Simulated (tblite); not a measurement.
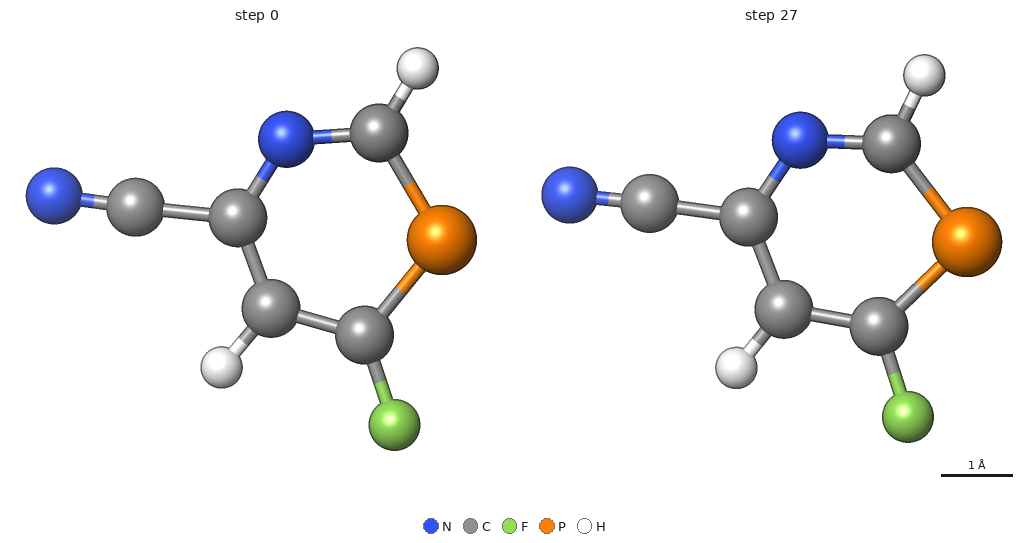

The structure of C₅H₂FN₂P before (left) and after (right) a relaxation, at one scale.

The picture is a ball-and-stick view, seen face on.

These are results of GFN2-xTB geometry optimisation, gas phase (tblite 0.8.0), not measurements. 

Q: Describe what moved and what it gained.

A: After 27 geometry steps the energy has fallen by 71.7 kJ/mol. The P atom moves most after the best rigid fit: 0.16 Å. Largest moves by element: P 0.16 Å, C 0.16 Å, H 0.14 Å, F 0.12 Å, N 0.03 Å. Among the contacts that change: C–C 1.467 → 1.422 Å, C–C 1.367 → 1.399 Å, C–N 1.169 → 1.145 Å, C–N 1.324 → 1.302 Å. Bond angles that change, for instance: C–P–C 110.4° → 96.0°, P–C–N 116.0° → 129.5°, C–C–P 113.8° → 126.6°.
